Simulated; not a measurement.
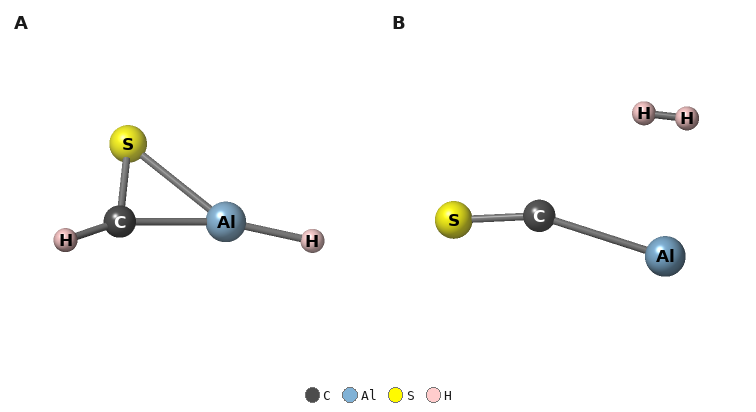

2 stationary structures of one formula. State: charge +1, singlet. Geometries: PBE0-D4/def2-TZVP. Electronic energies: RHF-CCSD(T) (frozen core)/def2-TZVPP, without zero-point energy. No frequency run is at hand to confirm each as a minimum.

Which structure is the most stable?

Answer. A is lowest (Cs); B lies 1.084 eV above it (Cs).

Give E(B) − E(A) in eV at these levels too: ωB97M-V/def2-TZVPP; PBE0-D4/def2-TZVPP; PBE-D4/def2-TZVPP; PBE0-D4/def2-TZVP; B3LYP-D4/def2-TZVPP; RHF-CCSD(T) (frozen core)/def2-TZVPP; r2SCAN-D4/def2-TZVPP.

```
                               level  E(B) − E(A) (eV)
                  ωB97M-V/def2-TZVPP            +1.123
                  PBE0-D4/def2-TZVPP            +1.447
                   PBE-D4/def2-TZVPP            +1.207
                   PBE0-D4/def2-TZVP            +1.447
                 B3LYP-D4/def2-TZVPP            +1.073
RHF-CCSD(T) (frozen core)/def2-TZVPP            +1.084
                r2SCAN-D4/def2-TZVPP            +1.522
```

Timing: 14 timed runs behind this (inputs of 5 atoms) took 1 to 14 s of wall time each (median 2.1 s), on 2 threads of AMD EPYC 7R32. Among them: PBE-D4/def2-TZVPP (2 runs), 1 to 1.1 s each; PBE0-D4/def2-TZVP relaxation, 14 s. Each time covers all that its run computed. The hosts were shared with other jobs. The program was a development build.
